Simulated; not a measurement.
# Band structures of ZrS₂ and ZrSe₂

ZrS₂ and ZrSe₂ in single layers of one structure, both calculated with the LDA functional. They differ in one element alone, S and Se, which stand in one column of the periodic table. Each panel has its zero at its own valence-band top.

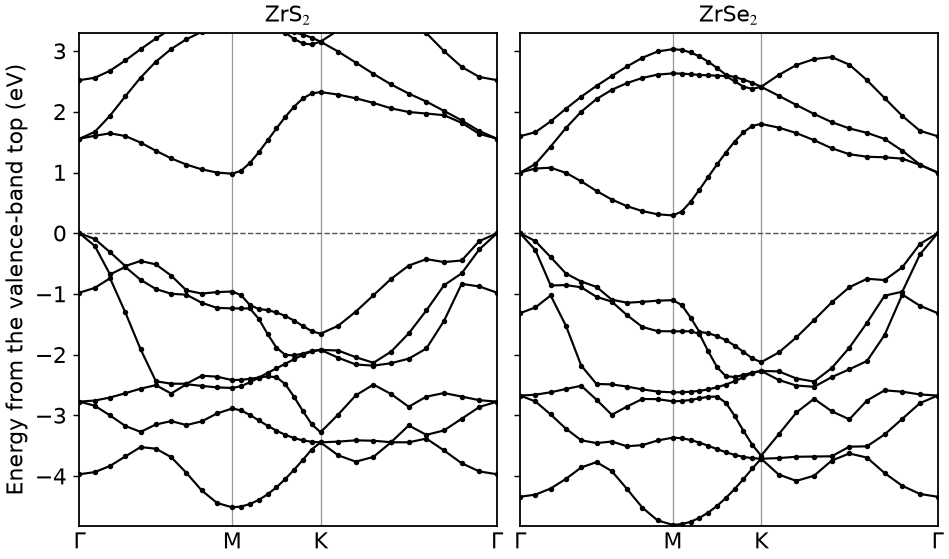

| compound | a (Å) | gap on the path (eV) | kind | valence top | conduction bottom |
| --- | --- | --- | --- | --- | --- |
| ZrS₂ | 3.61 | 0.98 | indirect | Γ | M |
| ZrSe₂ | 3.72 | 0.29 | indirect | Γ | M |

From ZrS₂ to ZrSe₂ the gap falls, from 0.98 to 0.29 eV. Both gaps are indirect on this path. Spin–orbit coupling is left out, which matters most for the heaviest of them.

Run times and hardware (SCF and bands, LDA, 3 atoms, k-mesh 6×6×1, cutoff 420 eV), on shared hosts:

| formula | hardware | wall time |
| --- | --- | --- |
| ZrS2 | 4 threads of Arm Neoverse N1 | 3.9 s |
| ZrSe2 | 4 threads of Arm Neoverse V2 | 2.8 s |
